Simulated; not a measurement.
Geometry relaxation, with input and output: PH3 (charge +1)

PH3, charge +1, multiplicity 2, computed with wB97X-V/def2-SV(P), UKS.

The geometry was optimised with wB97X-V/def2-SV(P). Figures and captions count atoms from 1; the log counts them from 0 in places.

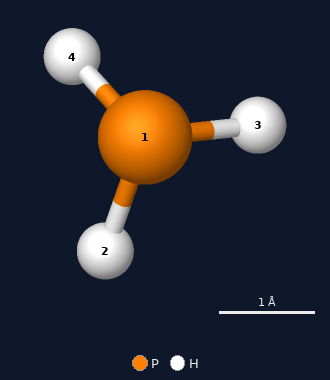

Fig. 1: The input geometry (ball-and-stick view, seen on its broad side; atoms are numbered from 1 in the order of the input).

Results in brief:

| quantity | value |
| --- | --- |
| outcome | converged |
| total energy | −342.606320 hartree |
| basis functions | 24 |
| largest force | 0.001 eV/Å |
| ⟨S²⟩ | 0.752 |
| SCF solution under orbital rotations | stable |
| hardware | 1 thread of Arm Neoverse V1, 24 GiB of memory available, shared host |
| wall time | 15 s |
| peak memory | 0.13 GiB |

Input:
```yaml
crystal:
  periodic: [false, false, false]
  atoms:
    - {symbol: P, position_ang: [0.310464, -0.386767, -0.251273]}
    - {symbol: H, position_ang: [0.558821, -0.125959, 1.130191]}
    - {symbol: H, position_ang: [-1.083869, -0.620687, -0.053373]}
    - {symbol: H, position_ang: [0.129356, 0.991676, -0.575612]}
basis:
  gaussian: {orbitals: def2-SV_P_.json}
total_charge: 1
magnetization: {spin_polarized: true, initial_magnetization: 1}
hamiltonian: {xc: {name: wB97X-V}}
relax: {}
```

Run as:
```bash
dft run input.yaml --threads 1 --pin off --max-ram 2610MiB --events-out events.jsonl --progress --plain --runs-dir runs
```

What the program printed:
```
The last accepted step is kept in runs//last_step.txt (removed where the run ends without a failure and the disk answers)
Functional definition: wB97X-V
  name "wB97X-V"
  parameter omega = 0.3/bohr
  parameter cx = 0.167
  parameter cx1 = 0.603
  parameter cx2 = 1.194
  parameter css0 = 0.556
  parameter css1 = -0.257
  parameter cos0 = 1.219
  parameter cos1 = -1.850
  parameter b = 6.0
  parameter c = 0.01
  exchange = spin_sum(e_x_unif_sr(omega)*poly(b97_u_x, 1 - cx, cx1, cx2)) + cx*exact_x_sr(omega) + exact_x_lr(omega)
  correlation = spin_sum(e_c_pw_same_spin*poly(b97_u_same, css0, css1))
      + integral(e_c_pw_opposite_spin*poly(b97_u_opposite, cos0, cos1)) + vv10(b, c)
272 factors; integrals over basis functions are off by at most 4.1e-4 eV
120 factors; integrals over basis functions are off by at most 4.5e-7 eV
mean field evaluation 1: about -9321.7402 eV, gradient 6.7e0 eV
mean field evaluation 2: about -9322.0371 eV, gradient 1.5e0 eV
mean field evaluation 4: about -9322.0559 eV, gradient 7.0e-2 eV
mean field evaluation 8: about -9322.0546 eV, gradient 6.0e-4 eV
mean field -9322.05460000 eV, -342.5791878346 hartree, gradient 6.4e-5 eV, S^2 0.751154; 0 other end points of the search recorded, 0 dependent functions left out
the calculation of the forces begins
reference -9322.05459916 eV, -342.5791878035 hartree; 9, 8 occupied and 15, 16 virtual orbitals, 272 factors
relax step   1: F+E_penalty+E_count = -9322.05460000 eV  Δ(F+E_penalty+E_count) = +0.000e0 eV  max|allowed force component| = 2.086e0 eV/Å  Δτ_max = 0.0000 Å  (22 SCF iters, accepted)
these checks for a lower state are left out or cut short: starts, cluster_reference, orbital_swaps, neighbouring_geometries, increment
272 factors; integrals over basis functions are off by at most 4.4e-4 eV
120 factors; integrals over basis functions are off by at most 4.1e-7 eV
mean field evaluation 16: about -9322.7092 eV, gradient 4.6e-4 eV
mean field -9322.70919180 eV, -342.6032436393 hartree, gradient 1.3e-5 eV, S^2 0.751389; 0 other end points of the search recorded, 0 dependent functions left out
the calculation of the forces begins
reference -9322.70919098 eV, -342.6032436094 hartree; 9, 8 occupied and 15, 16 virtual orbitals, 272 factors
relax step   2: F+E_penalty+E_count = -9322.70919180 eV  Δ(F+E_penalty+E_count) = -6.546e-1 eV  max|allowed force component| = 8.939e-1 eV/Å  Δτ_max = 0.1975 Å  (26 SCF iters, accepted)
these checks for a lower state are left out or cut short: starts, cluster_reference, orbital_swaps, neighbouring_geometries, increment
272 factors; integrals over basis functions are off by at most 3.9e-4 eV
120 factors; integrals over basis functions are off by at most 4.4e-7 eV
mean field -9322.76198066 eV, -342.6051835943 hartree, gradient 6.7e-6 eV, S^2 0.752641; 0 other end points of the search recorded, 0 dependent functions left out
the calculation of the forces begins
reference -9322.76197991 eV, -342.6051835666 hartree; 9, 8 occupied and 15, 16 virtual orbitals, 272 factors
relax step   3: F+E_penalty+E_count = -9322.76198066 eV  Δ(F+E_penalty+E_count) = -5.279e-2 eV  max|allowed force component| = 2.194e-1 eV/Å  Δτ_max = 0.1740 Å  (26 SCF iters, accepted)
these checks for a lower state are left out or cut short: starts, cluster_reference, orbital_swaps, neighbouring_geometries, increment
272 factors; integrals over basis functions are off by at most 4.0e-4 eV
120 factors; integrals over basis functions are off by at most 4.2e-7 eV
mean field -9322.79102838 eV, -342.6062510781 hartree, gradient 2.5e-5 eV, S^2 0.751866; 0 other end points of the search recorded, 0 dependent functions left out
the calculation of the forces begins
reference -9322.79102761 eV, -342.6062510499 hartree; 9, 8 occupied and 15, 16 virtual orbitals, 272 factors
relax step   4: F+E_penalty+E_count = -9322.79102838 eV  Δ(F+E_penalty+E_count) = -2.905e-2 eV  max|allowed force component| = 1.559e-1 eV/Å  Δτ_max = 0.0842 Å  (23 SCF iters, accepted)
these checks for a lower state are left out or cut short: starts, cluster_reference, orbital_swaps, neighbouring_geometries, increment
272 factors; integrals over basis functions are off by at most 3.9e-4 eV
120 factors; integrals over basis functions are off by at most 4.2e-7 eV
mean field evaluation 32: about -9322.7941 eV, gradient 2.0e-1 eV
mean field -9322.79281952 eV, -342.6063169014 hartree, gradient 1.2e-5 eV, S^2 0.751887; 0 other end points of the search recorded, 0 dependent functions left out
the calculation of the forces begins
reference -9322.79281876 eV, -342.6063168734 hartree; 9, 8 occupied and 15, 16 virtual orbitals, 272 factors
relax step   5: F+E_penalty+E_count = -9322.79281952 eV  Δ(F+E_penalty+E_count) = -1.791e-3 eV  max|allowed force component| = 3.279e-2 eV/Å  Δτ_max = 0.0047 Å  (21 SCF iters, accepted)
these checks for a lower state are left out or cut short: starts, cluster_reference, orbital_swaps, neighbouring_geometries, increment
272 factors; integrals over basis functions are off by at most 3.9e-4 eV
120 factors; integrals over basis functions are off by at most 4.2e-7 eV
mean field -9322.79290597 eV, -342.6063200783 hartree, gradient 1.9e-5 eV, S^2 0.751883; 0 other end points of the search recorded, 0 dependent functions left out
the calculation of the forces begins
reference -9322.79290521 eV, -342.6063200504 hartree; 9, 8 occupied and 15, 16 virtual orbitals, 272 factors
relax step   6: F+E_penalty+E_count = -9322.79290597 eV  Δ(F+E_penalty+E_count) = -8.645e-5 eV  max|allowed force component| = 1.262e-3 eV/Å  Δτ_max = 0.0017 Å  (18 SCF iters, accepted)
```

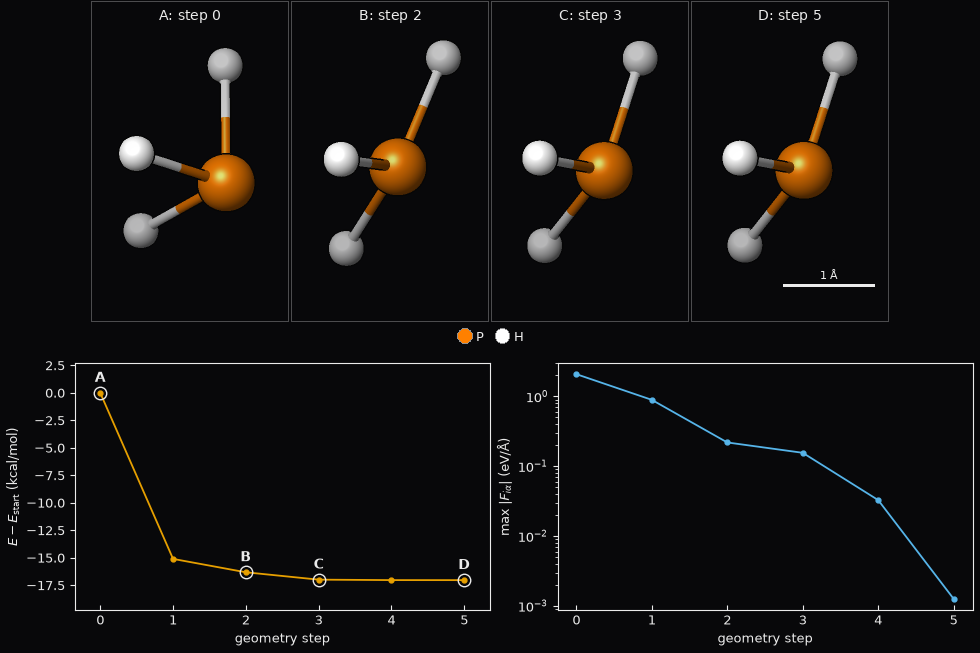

Fig. 2: Frames of the relaxation (ball-and-stick view, seen at a tilt) above the curves, on which the letters mark them (the first geometry is step 0 here and step 1 in the log).

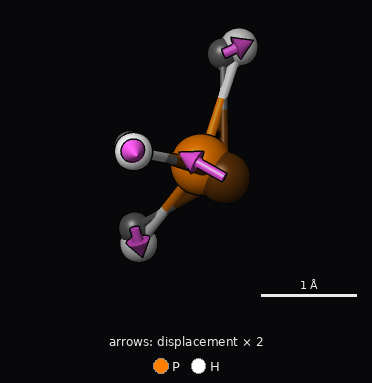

Fig. 3: Start (faint) and end (solid) with the displacements as pink arrows, magnified 2 times (ball-and-stick view, seen at a tilt). The two geometries are laid on each other by the best rigid fit. The largest move after the best rigid fit is that of P1, 0.29 Å. Largest moves by element: P 0.29 Å, H 0.18 Å. Distances before and after: P1–H2 1.428 → 1.411 Å. Among the angles that change: H2–P1–H3 93.8° → 113.0°. Over 5 geometry steps the energy falls by 17.0 kcal/mol. The largest force component goes from 2.1 to 0.0013 eV/Å. (Atoms are counted from 1 in the order of the input.)

```
272 factors; integrals over basis functions are off by at most 3.9e-4 eV
120 factors; integrals over basis functions are off by at most 4.2e-7 eV
mean field -9322.79290597 eV, -342.6063200783 hartree, gradient 1.9e-5 eV, S^2 0.751883; 1 other end points of the search recorded, 0 dependent functions left out
the calculation of the forces begins
reference -9322.79290521 eV, -342.6063200504 hartree; 9, 8 occupied and 15, 16 virtual orbitals, 272 factors
Total energy: -9322.79290521 eV, -342.6063200504 hartree
Atom 0 at     0.142876    -0.209253    -0.092741 Å, force     0.000651    -0.000692    -0.000620 eV/Å
Atom 1 at     0.704138    -0.212086     1.202130 Å, force     0.000539     0.000003     0.001262 eV/Å
Atom 2 at    -1.151223    -0.770730    -0.134762 Å, force    -0.001258    -0.000538    -0.000035 eV/Å
Atom 3 at     0.218981     1.050333    -0.724694 Å, force     0.000068     0.001226    -0.000607 eV/Å
Dipole moment:    -0.051503     0.054526     0.048692 e Å
```

Trajectory as extended XYZ (Å, eV, eV/Å), 6 frames, from step=1 to step=6:
```
4
Properties=species:S:1:pos:R:3:forces:R:3 step=1 energy=-9322.05460
P     0.3105   -0.3868   -0.2513   -1.9685   2.0856   1.8627
H     0.5588   -0.1260    1.1302    1.0336  -0.8090  -0.0948
H    -1.0839   -0.6207   -0.0534    0.1361  -1.0784  -0.7411
H     0.1294    0.9917   -0.5756    0.7987  -0.1981  -1.0268
4
Properties=species:S:1:pos:R:3:forces:R:3 step=2 energy=-9322.70919
P     0.1967   -0.2663   -0.1437   -0.8441   0.8939   0.7983
H     0.6849   -0.1927    1.2173   -0.0590  -0.1957  -0.7407
H    -1.1674   -0.7504   -0.1174    0.7504   0.0482  -0.1575
H     0.2005    1.0676   -0.7063    0.1526  -0.7464   0.0999
4
Properties=species:S:1:pos:R:3:forces:R:3 step=3 energy=-9322.76198
P     0.0965   -0.1602   -0.0489    0.2072  -0.2194  -0.1959
H     0.7372   -0.2338    1.2121   -0.1834   0.1075  -0.0942
H    -1.1601   -0.8050   -0.1550    0.0886   0.1894   0.1018
H     0.2411    1.0572   -0.7583   -0.1123  -0.0775   0.1883
4
Properties=species:S:1:pos:R:3:forces:R:3 step=4 energy=-9322.79103
P     0.1450   -0.2115   -0.0947   -0.0826   0.0874   0.0780
H     0.7070   -0.2124    1.2078   -0.0657  -0.0011  -0.1559
H    -1.1569   -0.7736   -0.1352    0.1559   0.0656   0.0037
H     0.2196    1.0558   -0.7279   -0.0077  -0.1519   0.0742
4
Properties=species:S:1:pos:R:3:forces:R:3 step=5 energy=-9322.79282
P     0.1427   -0.2091   -0.0926   -0.0131   0.0138   0.0124
H     0.7052   -0.2124    1.2035   -0.0162   0.0016  -0.0328
H    -1.1525   -0.7718   -0.1351    0.0327   0.0163   0.0024
H     0.2194    1.0516   -0.7258   -0.0034  -0.0317   0.0180
4
Properties=species:S:1:pos:R:3:forces:R:3 step=6 energy=-9322.79291
P     0.1429   -0.2093   -0.0927    0.0007  -0.0007  -0.0006
H     0.7041   -0.2121    1.2021    0.0005   0.0000   0.0013
H    -1.1512   -0.7707   -0.1348   -0.0013  -0.0005   0.0000
H     0.2190    1.0503   -0.7247    0.0001   0.0012  -0.0006
```
